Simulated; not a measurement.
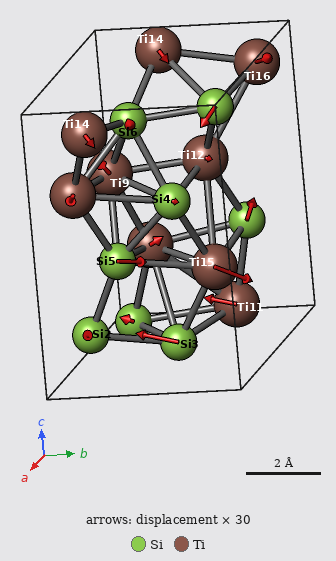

This is a relaxation of a crystal of TiSi (a generated structure, set up in C2) (coarse preliminary run). The starting structure is drawn; red arrows show the displacements (the part carried along by the change of the cell is left out), 30 times their true length.

Style: ball-and-stick. Shown: the cell of the calculation, from a free direction.

Case: elements placed on the hcp lattice at random, relaxed further on a centred mesh.

These are results of an electronic-structure code, DFT PBEsol, scalar-relativistic, plane waves, PAW, not measurements.

Input
```yaml
crystal:
  lattice:
    - [2.5676606854, -4.447313206, 0.5131188007]
    - [2.7449644485, 4.5496795925, -0.256597985]
    - [0.4104333056, -0.7110339129, 9.9405658409]
  atoms:
    - { symbol: Si, position: [0.3303137555, 0.2008808468, 0.0679685103] }
    - { symbol: Si, position: [0.8710208367, 0.2008552339, 0.1810730198] }
    - { symbol: Si, position: [0.8121326577, 0.623791956, 0.12450067] }
    - { symbol: Si, position: [0.832283641, 0.663924669, 0.6244915644] }
    - { symbol: Si, position: [0.8200663406, 0.35146781, 0.4204102076] }
    - { symbol: Si, position: [0.5319978541, 0.3515786054, 0.828609433] }
    - { symbol: Si, position: [0.5336830744, 0.8047029438, 0.8625619818] }
    - { symbol: Si, position: [0.2714909936, 0.8046469677, 0.3864925471] }
    - { symbol: Ti, position: [0.3384824201, 0.1499688235, 0.5930137465] }
    - { symbol: Ti, position: [0.8120852744, 0.1499646652, 0.6560110503] }
    - { symbol: Ti, position: [0.3793980615, 0.7583477703, 0.1245182608] }
    - { symbol: Ti, position: [0.3200057442, 0.6393962652, 0.6245168535] }
    - { symbol: Ti, position: [0.3165525652, 0.3153273386, 0.3295453713] }
    - { symbol: Ti, position: [0.9992776853, 0.3153903724, 0.9194994087] }
    - { symbol: Ti, position: [0.790029848, 0.8342788929, 0.3752750457] }
    - { symbol: Ti, position: [0.0448367086, 0.8343826605, 0.8737346276] }
  symmetry: { detect: false }
basis:
  ecutwfc: 420
kpoints:
  mp_grid: { grid: [5, 5, 2] }
hamiltonian:
  xc: pbesol
scf:
  occupations: { method: gaussian, width: 0.1 }
  lower_state_search: "off"
output:
  forces: true
  stress: true
  eigenvalues: true
relax:
  adjacent_minimum: "off"
  f_tol: 0.04
  max_steps: 25
  cell: { stress_tol: 0.3 }
```

Launched with:
```bash
dft run input.yaml --threads 4 --pin off --max-ram 9216MiB --backend cpu --events-out ev --progress --plain --runs-dir out
```

What happened in the run?

After 3 accepted moves (4 points after the start) the energy has fallen by 1.4 meV per atom. The largest force component goes from 0.13 to 0.014 eV/Å. The pressure goes from −0.06 to 0.01 GPa. The SCF was repeated once at an unchanged geometry on a basis and grid sized afresh for the cell, which shifted the energy by less than 0.05 meV per atom at most. The largest moves relative to the cell, 0.046 Å, are those of Ti15 and Ti16. Ti15 goes along [−1 2 −1]. By element the largest moves are Ti 0.046 Å, Si 0.043 Å. The drawn cell changes at constant volume: a 5.161 → 5.141 Å (−0.4 %), b 5.320 → 5.353 Å (+0.6 %), c 9.974 → 9.916 Å (−0.6 %), α 95.0° → 94.9°, β 79.6° → 79.7°, γ 119.0° → 118.7°. Some distances before and after: Si5–Ti13 2.819 → 2.771 Å, Si1–Ti16 2.703 → 2.661 Å, Ti9–Ti10 2.632 → 2.591 Å, Ti10–Ti12 2.641 → 2.674 Å. The space group stays C2 (No. 5).

The PBEsol cell relaxation behind this (16 atoms in its input) took 75 s of wall time on 4 threads of Arm Neoverse V2, with a peak memory of 0.94 GiB. The host was shared with other jobs. The program was a development build.
